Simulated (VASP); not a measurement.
```
C
1.0
     1.70910    0.00000    0.00000
    -0.85455    1.48013    0.00000
     0.00000    0.00000    6.75721
C
2
Direct
  0.33333 0.66667 0.25000
  0.66667 0.33333 0.75000
```

Space group P6₃/mmc; a generated structure, not necessarily the stable one.

Method: Kohn-Sham DFT of a periodic cell, PBEsol, VASP PAW PBE potentials, recommended in VASP 6.6.1.

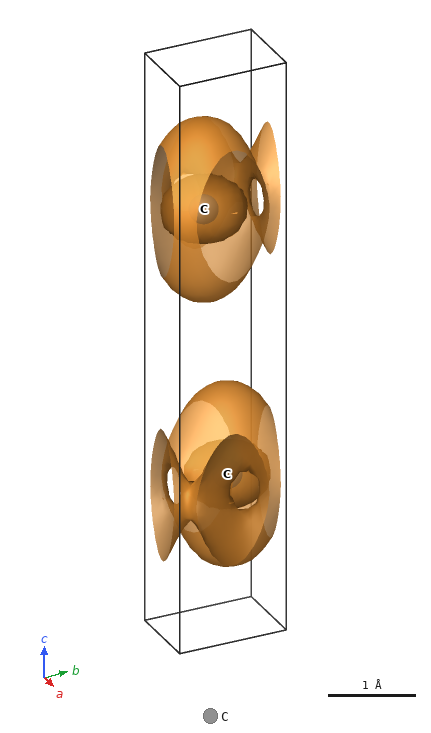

C. Isosurface of the electron localisation function at 0.6 (orange), seen slightly off an axis. Only the valence region is drawn (cores and ρ < 0.01 e/Å³ removed).

**What do the ELF domains correspond to?**

The surface consists of sheets that run through the cell in two directions, counted in one cell of 2 atoms. Any copies at cell faces, edges or corners count once. There are no localised bonds or lone pairs at this value.

Values along the shortest contacts:
C–C (1.71 Å): the ELF peaks at about 0.65 between the atoms.

Timing: the PBEsol single point behind this (2 atoms in its input) took 30 s of wall time on one MPI rank of Intel Xeon 6975P-C (Granite Rapids). Command: `mpirun -np 1 vasp_std > vasp.out`. The host was shared with other jobs.
